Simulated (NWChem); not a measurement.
## NMR shielding calculation, with input and output: CH$_{3}$Cu (part 1 of 3)

System: CH$_{3}$Cu, SMILES [CH3][Cu].
Method: SVWN-RPA/STO-3G, RKS, ZORA (NWChem 7.3.0).

The run did not end well. The geometry comes from this level: PBE0-D4/def2-TZVP.

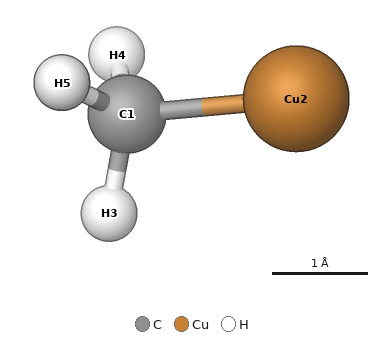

Fig. 1: The input geometry (ball-and-stick view, seen at a tilt; atoms are numbered from 1 in the order of the input). Sticks mark near contacts. Bond lengths as drawn: C–Cu 1.90 Å and C–H 1.09 Å.

Input file:
```
echo
start ch3cu
title "CH3Cu"
memory 2200 mb

geometry units angstrom noautosym nocenter noautoz
  C       -0.150500      -0.011200      -0.063800
  Cu       1.645400      -0.050900       0.557400
  H       -0.698700      -0.835400       0.396000
  H       -0.148200      -0.119400      -1.149800
  H       -0.598100       0.943200       0.218900
end

basis spherical
  * library STO-3G
end

relativistic
  zora on
end

dft
  xc slater vwn_1_rpa
  grid fine
  convergence energy 1e-07 damp 50 ncydp 30
  iterations 60
  mulliken
end

property
  shielding
end

task dft property
```

Machine: 1 thread of AMD EPYC (Zen 5), 16 GiB of memory available, shared host.

Launched with:
```bash
nwchem ch3cu.nw > ch3cu.out
```

The program's output:
```
============================== echo of input deck ==============================
echo
start ch3cu
title "CH3Cu"
memory 2200 mb

geometry units angstrom noautosym nocenter noautoz
  C       -0.150500      -0.011200      -0.063800
  Cu       1.645400      -0.050900       0.557400
  H       -0.698700      -0.835400       0.396000
  H       -0.148200      -0.119400      -1.149800
  H       -0.598100       0.943200       0.218900
end

basis spherical
  * library STO-3G
end

relativistic
  zora on
end

dft
  xc slater vwn_1_rpa
  grid fine
  convergence energy 1e-07 damp 50 ncydp 30
  iterations 60
  mulliken
end

property
  shielding
end

task dft property
================================================================================

             Northwest Computational Chemistry Package (NWChem) 7.3.0
             --------------------------------------------------------

           Job information
           ---------------

    nwchem branch   = 7.3.0
    use scalapack   = T
    input           = ch3cu.nw
    prefix          = ch3cu.
    data base       = ./ch3cu.db
    status          = startup
    nproc           =        1

           Memory information
           ------------------

    heap     =     72089594 doubles =      550.0 Mbytes
    stack    =     72089599 doubles =      550.0 Mbytes
    global   =    144179200 doubles =     1100.0 Mbytes (distinct from heap & stack)
    total    =    288358393 doubles =     2200.0 Mbytes
    verify   = yes
    hardfail = no

           Directory information
           ---------------------

  0 permanent = .
  0 scratch   = .

                                NWChem Input Module
                                -------------------

                                       CH3Cu
                                       -----

 Scaling coordinates for geometry "geometry" by  1.889725989
 (inverse scale =  0.529177249)

                             Geometry "geometry" -> ""
                             -------------------------

 Output coordinates in angstroms (scale by  1.889725989 to convert to a.u.)

  No.       Tag          Charge          X              Y              Z
 ---- ---------------- ---------- -------------- -------------- --------------
    1 C                    6.0000    -0.15050000    -0.01120000    -0.06380000
    2 Cu                  29.0000     1.64540000    -0.05090000     0.55740000
    3 H                    1.0000    -0.69870000    -0.83540000     0.39600000
    4 H                    1.0000    -0.14820000    -0.11940000    -1.14980000
    5 H                    1.0000    -0.59810000     0.94320000     0.21890000

      Atomic Mass
      -----------

      C                 12.000000
      Cu                62.929800
      H                  1.007825

 Effective nuclear repulsion energy (a.u.)      76.6427839870

            Nuclear Dipole moment (a.u.)
            ----------------------------
        X                 Y               Z
 ---------------- ---------------- ----------------
    85.7342224855    -2.9383349396    28.8124631753

            XYZ format geometry
            -------------------
     5
 geometry
 C                    -0.15050000    -0.01120000    -0.06380000
 Cu                    1.64540000    -0.05090000     0.55740000
 H                    -0.69870000    -0.83540000     0.39600000
 H                    -0.14820000    -0.11940000    -1.14980000
 H                    -0.59810000     0.94320000     0.21890000

 ==============================================================================
                                internuclear distances
 ------------------------------------------------------------------------------
       center one      |      center two      | atomic units |  angstroms
 ------------------------------------------------------------------------------
    2 Cu               |   1 C                |     3.59183  |     1.90072
    3 H                |   1 C                |     2.06253  |     1.09144
    4 H                |   1 C                |     2.06241  |     1.09138
    5 H                |   1 C                |     2.06244  |     1.09140
 ------------------------------------------------------------------------------
                         number of included internuclear distances:          4
 ==============================================================================

 ==============================================================================
                                 internuclear angles
 ------------------------------------------------------------------------------
        center 1       |       center 2       |       center 3       |  degrees
 ------------------------------------------------------------------------------
    2 Cu               |   1 C                |   3 H                |   108.73
    2 Cu               |   1 C                |   4 H                |   108.73
    2 Cu               |   1 C                |   5 H                |   108.73
    3 H                |   1 C                |   4 H                |   110.21
    3 H                |   1 C                |   5 H                |   110.20
    4 H                |   1 C                |   5 H                |   110.20
 ------------------------------------------------------------------------------
                            number of included internuclear angles:          6
 ==============================================================================

 Summary of "ao basis" -> "" (spherical)
 ------------------------------------------------------------------------------
       Tag                 Description            Shells   Functions and Types
 ---------------- ------------------------------  ------  ---------------------
 *                           STO-3G                   on all atoms

                              NWChem Property Module
                              ----------------------

                                       CH3Cu

  itol2e modified to match energy
  convergence criterion.

                                 NWChem DFT Module
                                 -----------------

                                       CH3Cu

                      Basis "ao basis" -> "ao basis" (spherical)
                      -----
  [basis functions not shown]

 Summary of "ao basis" -> "ao basis" (spherical)
 ------------------------------------------------------------------------------
       Tag                 Description            Shells   Functions and Types
 ---------------- ------------------------------  ------  ---------------------
 C                           STO-3G                  3        5   2s1p
 Cu                          STO-3G                  8       18   4s3p1d
 H                           STO-3G                  1        1   1s

 Summary of "ao basis" -> "ao basis" (spherical)
 ------------------------------------------------------------------------------
       Tag                 Description            Shells   Functions and Types
 ---------------- ------------------------------  ------  ---------------------
 C                           STO-3G                  3        5   2s1p
 Cu                          STO-3G                  8       18   4s3p1d
 H                           STO-3G                  1        1   1s

  Caching 1-el integrals
  itol2e modified to match energy
  convergence criterion.

            General Information
            -------------------
          SCF calculation type: DFT
          Wavefunction type:  closed shell.
          No. of atoms     :     5
          No. of electrons :    38
           Alpha electrons :    19
            Beta electrons :    19
          Charge           :     0
          Spin multiplicity:     1
          Use of symmetry is: off; symmetry adaption is: off
          Maximum number of iterations:  60
          AO basis - number of functions:    26
                     number of shells:    14
          Convergence on energy requested:  1.00D-07
          Convergence on density requested:  1.00D-05
          Convergence on gradient requested:  5.00D-04

              XC Information
              --------------
                        Slater Exchange Functional  1.000 local
                  VWN I RPA Correlation Functional  1.000 local

             Grid Information
             ----------------
          Grid used for XC integration:  fine
          Radial quadrature: Mura-Knowles
          Angular quadrature: Lebedev.
          Tag              B.-S. Rad. Rad. Pts. Rad. Cut. Ang. Pts.
          ---              ---------- --------- --------- ---------
          C                   0.70       70           7.0       590
          Cu                  1.35      140           8.0       974
          H                   0.35       60           9.0       590
          Grid pruning is: on
          Number of quadrature shells:   390
          Spatial weights used:  Erf1

          Convergence Information
          -----------------------
          Convergence aids based upon iterative change in
          total energy or number of iterations.
          Levelshifting, if invoked, occurs when the
          HOMO/LUMO gap drops below (HL_TOL):  1.00D-02
          DIIS, if invoked, will attempt to extrapolate
          using up to (NFOCK): 10 stored Fock matrices.

                    Damping(50%)  Levelshifting(0.5)       DIIS
                  --------------- ------------------- ---------------
          dE  on:    start            ASAP                start
          dE off:   30 iters         60 iters            60 iters

      Screening Tolerance Information
      -------------------------------
          Density screening/tol_rho:  1.00D-11
          AO Gaussian exp screening on grid/accAOfunc:  16
          CD Gaussian exp screening on grid/accCDfunc:  20
          XC Gaussian exp screening on grid/accXCfunc:  20
          Schwarz screening/accCoul:  1.00D-08

 dft: using ZORA

      Superposition of Atomic Density Guess
      -------------------------------------

 Sum of atomic energies:       -1658.43700683
          Performing ZORA calculations
          ----------------------------

 Read atomic ZORA corrections from ./ch3cu.zora_sf

 dft_zora_read: failed to open./ch3cu.zora_sf
       Generating atomic ZORA corrections
       ----------------------------------

 In dft_scf:: zora:Knucl= F

 Grid_pts file          = ./ch3cu.gridpts.0
 Record size in doubles =  12289        No. of grid_pts per rec  =   3070
 Max. records in memory =    138        Max. recs in file   = *********

 Wrote atomic ZORA corrections to ./ch3cu.zora_sf

      Superposition of Atomic Density Guess
      -------------------------------------

 Sum of atomic energies:       -1658.43700683

      Non-variational initial energy
      ------------------------------

 Total energy =   -1658.189314
 1-e energy   =   -2485.282988
 2-e energy   =     750.450890
 HOMO         =       0.451967
 LUMO         =       0.451968

   Time after variat. SCF:      0.6

     ---------------------------------------------
      Total Density - Mulliken Population Analysis
     ---------------------------------------------

    Atom       Charge   Shell Charges
 -----------   ------   -------------------------------------------------------
    1 C    6     6.83   1.99  1.49  3.35
    2 Cu  29    28.22   2.00  2.00  6.00  2.00  5.99  1.91  5.34  2.99
    3 H    1     0.99   0.99
    4 H    1     0.97   0.97
    5 H    1     0.98   0.98
   Time prior to 1st pass:      0.6

           Memory utilization after 1st SCF pass:
           Heap Space remaining (MW):       36.84            36837642
          Stack Space remaining (MW):       72.09            72087924
```

The NWChem run behind this (5 atoms in its input) lasted 11 s of wall time on one thread of AMD EPYC 9R45 (Zen 5). The machine was shared with other jobs, which can slow a run.
